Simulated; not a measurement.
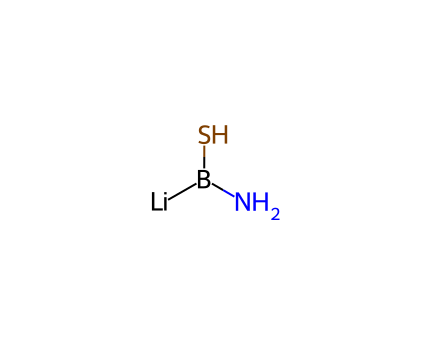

Source: calculation with the program.

2D structure.

Transcribe the drawing into SMILES.

Answer. [Li][B](N)S

What is the molecular formula?

Answer. BH3LiNS.

An optimisation with PBE0-D4/def2-TZVP gave a structure of which point group?

Answer. Cs.

The PBE0-D4/def2-TZVP relaxation behind this (7 atoms in its input) needed 24 s of wall time on 2 threads of Arm Neoverse V2. The host was shared, and the program was a development build.
